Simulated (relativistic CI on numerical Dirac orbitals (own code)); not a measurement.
**Relativistic CI calculation for Co²⁺**

Co²⁺. Computed at this level: charge-transfer multiplet model of a cubic metal-ligand cluster with up to 3 ligand holes, Slater and spin-orbit integrals from Dirac-Coulomb-Breit ions, Slater integrals scaled by 0.9 (relativistic CI on numerical Dirac orbitals, in-house).

Input:
```
cluster ion=Co2+ d7 ligand_holes=3 slater_scale=0.9
Delta=5.3 Udd=5.7 Upd=6.6 tenDq=1.35 tenDqL=1.5 Veg=2.7 Vt2g=-1.38 red=1
spectrum xas L2,3 T=300 lorentz=0.4 gauss=0.3
```

The run was one of a batch that the task file lists, launched with:
```bash
python <driver script> task.json out
```

The program writes its results to a structured record and prints no log; tables and figures of this report are taken from that record.

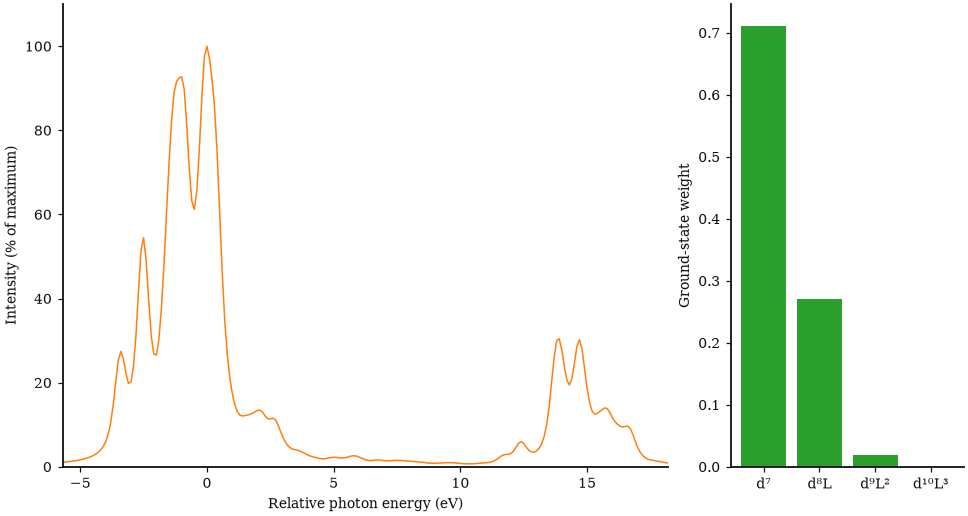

Figure 1. L₂,₃ X-ray absorption of nominal Co²⁺ (d⁷) with Δ = 5.3, U_dd = 5.7, U_pd = 6.6, 10Dq = 1.35 (ligand 1.5), V(eg) = 2.7, V(t2g) = −1.38 eV, final-state hopping scaled by 1. Charge-transfer multiplet model of a cubic metal–ligand cluster, up to 3 ligand holes (L), atomic integrals computed for Dirac–Coulomb–Breit ions and scaled by 0.9, 300 K, Voigt broadening (Lorentzian 0.4 eV, Gaussian 0.3 eV). Energies are counted from the highest peak in the lower part of the range. The main maxima lie at −3.4 eV (27), −2.5 eV (54), −1.0 eV (93), 0.0 eV (100), 2.1 eV (13), 13.9 eV (30), 14.7 eV (30) and 15.7 eV (14), heights in % of the largest. The features below about 10 eV belong to the L₃ edge, those above mostly to the L₂ edge. The ground state is 71 % d⁷, 27 % d⁸L and 2 % d⁹L², with 7.31 d electrons and S = 1.02.

Summary:

```tsv
quantity	value
outcome	converged
hardware	1 CPU thread, shared host
CPU time	3.4 s
```
